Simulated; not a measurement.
**MgTiB4: what a guessed cell relaxes into**

Aim: relax a trial structure of MgTiB4 and see where it ends.

Computed with an electronic-structure code (DFT PBE, scalar-relativistic, plane waves, PAW, unless a step's input says otherwise).

## (1) The structure to begin with

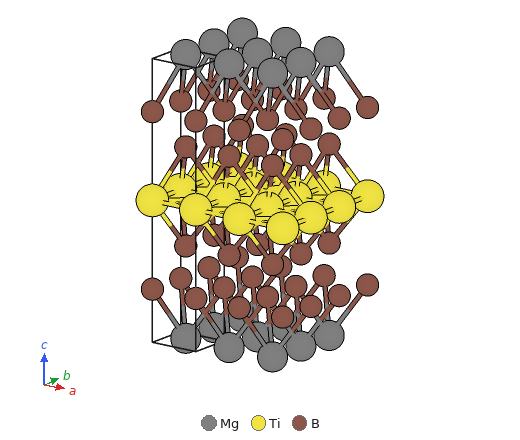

The starting structure, seen slightly off an axis (magnesium grey, titanium yellow, boron brown). 3×3×1 cells are drawn. Atoms on the faces are drawn again on the opposite ones.

Structure file:

```
Mg Ti B
1.0
     2.72879    0.00000    0.00000
    -1.36439    2.36320    0.00000
     0.00000    0.00000   10.85966
Mg Ti B
1 1 4
Direct
  0.33333 0.66667 0.00000
  0.00000 0.00000 0.50000
  0.00000 0.00000 0.81278
  0.00000 0.00000 0.18722
  0.33333 0.66667 0.32543
  0.33333 0.66667 0.67457
```

The cell is invented: close-packed layers stacked ABABAB|A (P-6m2, No. 187). Its size is a rough estimate.

## (2) The guess as it stands, on a coarse mesh

input.yaml

```yaml
crystal:
  lattice:
    - [2.72878787, 0.0, 0.0]
    - [-1.36439393, 2.36319961, 0.0]
    - [0.0, 0.0, 10.85966372]
  atoms:
    - { symbol: Mg, position: [0.33333333, 0.66666667, 0.0] }
    - { symbol: Ti, position: [0.0, 0.0, 0.5] }
    - { symbol: B, position: [0.0, 0.0, 0.81277509] }
    - { symbol: B, position: [0.0, 0.0, 0.18722491] }
    - { symbol: B, position: [0.33333333, 0.66666667, 0.32542747] }
    - { symbol: B, position: [0.33333333, 0.66666667, 0.67457253] }
basis:
  ecutwfc: 420
kpoints:
  mp_grid: { grid: [6, 6, 2] }
hamiltonian:
  xc: pbe
scf:
  occupations: { method: gaussian, width: 0.1 }
  lower_state_search: "off"
output:
  forces: true
  stress: true
  eigenvalues: true
```

The run is started by

```sh
$ dft run input.yaml --threads 1 --pin off --max-ram 2560MiB --backend cpu --events-out ev --progress --plain --runs-dir out
```

Log (excerpt; [...] marks lines left out):

```text
[...]
SCF converged after 13 iterations
Free energy (F): -5040.990981 eV
[...]
E sigma→0 (E₀):  -5040.983373 eV
Entropy (-TS):   -0.015216 eV (-2.536 meV/atom)
Fermi energy:    9.071780 eV
[...]
--- Forces (eV/Å), atoms counted from 1 ---
  atom   1  Mg     0.00000000    -0.00000000     0.00000000
  atom   2  Ti    -0.00000000     0.00000000     0.00000000
  atom   3  B      0.00000000    -0.00000000    -2.07336274
  atom   4  B      0.00000000    -0.00000000     2.07336274
  atom   5  B     -0.00000000     0.00000000    -1.82462403
  atom   6  B     -0.00000000    -0.00000000     1.82462403
[...]
--- Stress (GPa, compression-positive) ---
       -6.343858       0.000000       0.000000
        0.000000      -6.343858       0.000000
        0.000000       0.000000     -35.957659
  P = ⅓ Tr σ = -16.2151 GPa (-162.151 kbar)
--- Band table (eV; the first three rows and the last of 14) ---
  k-point 0: bands = ["-66.7443", "-47.4123", "-33.4602", "-33.4602", "-33.4350", "-23.7293", "-23.1596", "-23.1596", "-2.6547", "-2.3030", "0.4952", "2.4671", "3.6359", "7.0692", "7.7221", "10.2005", "10.2005", "11.1820", "11.9543", "11.9543", "14.4559", "14.4559", "14.5832"]
[...]
```

Wall time 5.4 s (1 thread of Intel Xeon at 2.50GHz (Skylake/Cascade Lake), shared host); peak memory 0.33 GiB.

The probe gives pressure -16.2 GPa, largest force 2.07 eV/Å, gap on this mesh none (metal). A cheap, loose relaxation comes first.

(Part 1 of 3 ends here.)
